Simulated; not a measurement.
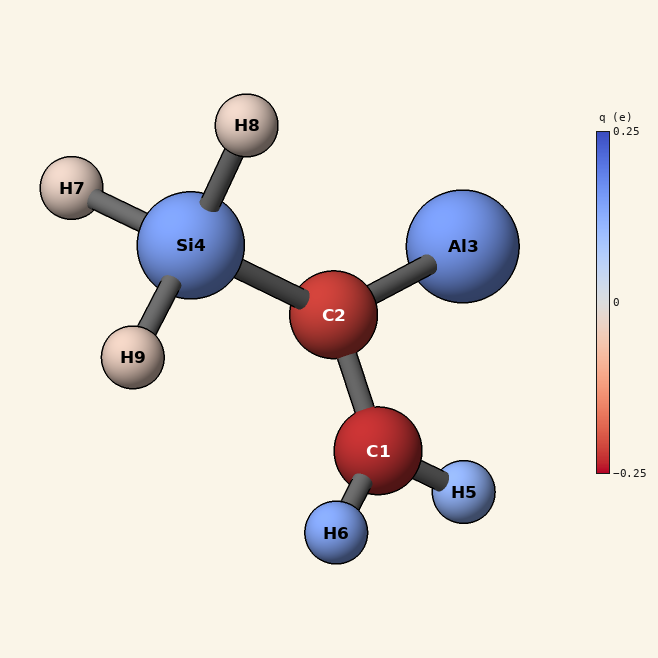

Atoms are coloured by their Mulliken charges. The computed structure is the end point of a PBE0-D4/def2-TZVP optimisation. No frequency run is at hand to confirm it as a minimum. Properties computed with RKS PBE0-D4/def2-TZVP.

Give the Mulliken charges atom by atom.

```
atom  value (e)
  C1      −0.23
  C2      −0.21
 Al3       0.15
 Si4       0.14
  H5       0.11
  H6       0.13
  H7      −0.03
  H8      −0.03
  H9      −0.04
```

Mulliken values depend strongly on the basis set and can even reverse the polarity of a bond.

Run time: the PBE0-D4/def2-TZVP run behind this (9 atoms in its input) needed 29 s on 2 threads of Arm Neoverse V2. The host was shared with other jobs. The program was a development build.
